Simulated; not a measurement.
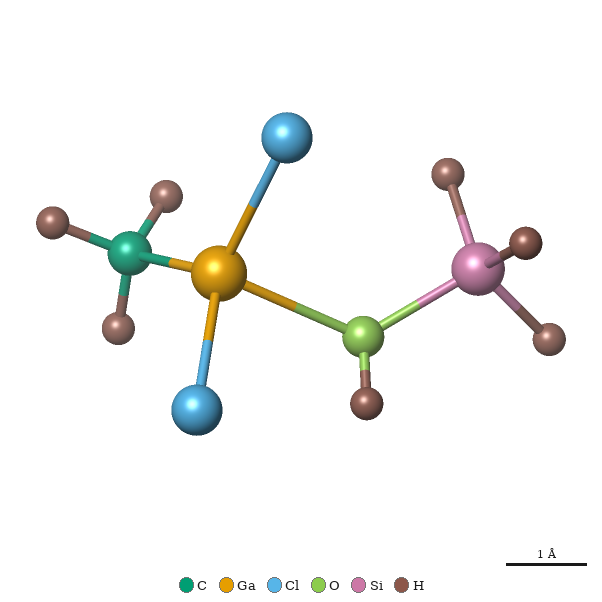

The structure as it stands in the input.

Input file:

```yaml
crystal:
  periodic: [false, false, false]
  atoms:
    - {symbol: C, position_ang: [-0.635983, -2.184020, 0.490106]}
    - {symbol: Ga, position_ang: [-0.771246, -0.296102, 0.950802]}
    - {symbol: Cl, position_ang: [-2.291013, 0.955943, 0.024642]}
    - {symbol: Cl, position_ang: [-0.165378, 0.425224, 2.923142]}
    - {symbol: O, position_ang: [0.883267, 0.663612, 0.078810]}
    - {symbol: Si, position_ang: [0.866327, 1.585979, -1.345937]}
    - {symbol: H, position_ang: [-0.693099, -2.312147, -0.591710]}
    - {symbol: H, position_ang: [-1.458753, -2.736221, 0.946764]}
    - {symbol: H, position_ang: [0.305597, -2.595989, 0.854562]}
    - {symbol: H, position_ang: [1.333600, 1.038803, 0.847394]}
    - {symbol: H, position_ang: [2.285379, 1.791734, -1.722587]}
    - {symbol: H, position_ang: [0.159222, 0.743367, -2.327243]}
    - {symbol: H, position_ang: [0.202679, 2.884917, -1.114044]}
basis:
  gaussian: {orbitals: "6-31G*"}
hamiltonian: {xc: {name: r2SCAN}}
md: {timestep: 2 fs, n_steps: 20, ensemble: nvt_nose_hoover, temperature: 500, initial_velocities: maxwell_boltzmann, seed: 178}
```

It was started with:

```sh
dft run in.yaml --threads 4 --pin off --events-out ev --progress --plain --max-ram 11315MiB
```

Result (its end):

```
mean field -88490.10600687 eV, -3251.9514150042 hartree, gradient 2.4e-5 eV, S^2 0.000000; 1 other end points of the search recorded, 0 dependent functions left out
the calculation of the forces begins
reference -88490.10602252 eV, -3251.9514155793 hartree; 50, 50 occupied and 86, 86 virtual orbitals, 1670 factors
md step    20: t =    40.00 fs  T =   294.3 K  F+E_penalty+E_count = -88490.10600687 eV  E_kin = 0.418442 eV  conserved = -88489.71113097 eV  (31 SCF iters)
Total energy: -88490.10602252 eV, -3251.9514155793 hartree
Atom 0 at    -0.510683    -2.171719     0.450995 Å, force    -0.143471     0.541110     0.556497 eV/Å
Atom 1 at    -0.780726    -0.285383     0.944608 Å, force    -0.223357    -0.121241    -0.140515 eV/Å
Atom 2 at    -2.406814     0.953525     0.160353 Å, force     0.131475    -0.068083    -0.020901 eV/Å
Atom 3 at    -0.214217     0.416001     2.992666 Å, force     0.078737    -0.142510    -0.611843 eV/Å
Atom 4 at     0.850778     0.625110    -0.080894 Å, force    -1.001466    -0.602687     0.640569 eV/Å
Atom 5 at     1.020848     1.600044    -1.471329 Å, force     0.855369    -0.729178     0.924221 eV/Å
Atom 6 at     0.375136    -2.260606    -0.163663 Å, force     0.132508     0.017224    -0.578711 eV/Å
Atom 7 at    -1.397716    -2.622173     0.009390 Å, force    -0.010490    -0.007308    -0.244408 eV/Å
Atom 8 at    -0.274288    -2.688790     1.369721 Å, force    -0.044815    -0.355974     0.525548 eV/Å
Atom 9 at     1.323036     0.773379     0.749982 Å, force     0.608606     0.576777    -0.002361 eV/Å
Atom 10 at     2.482172     1.757332    -1.391306 Å, force     0.243175     0.319486    -0.524905 eV/Å
Atom 11 at     0.495337     0.771372    -2.519977 Å, force    -0.112578    -0.545244    -0.724697 eV/Å
Atom 12 at     0.294180     2.824579    -1.455837 Å, force    -0.513693     1.117629     0.201505 eV/Å
Dipole moment:     0.842873    -0.042837    -0.718225 e Å
```

Self-consistency was reached.

Cost: the run behind this (13 atoms in its input) took 1.8 min of wall time on 4 threads of Arm Neoverse V2. The host was shared, and the program was a development build.
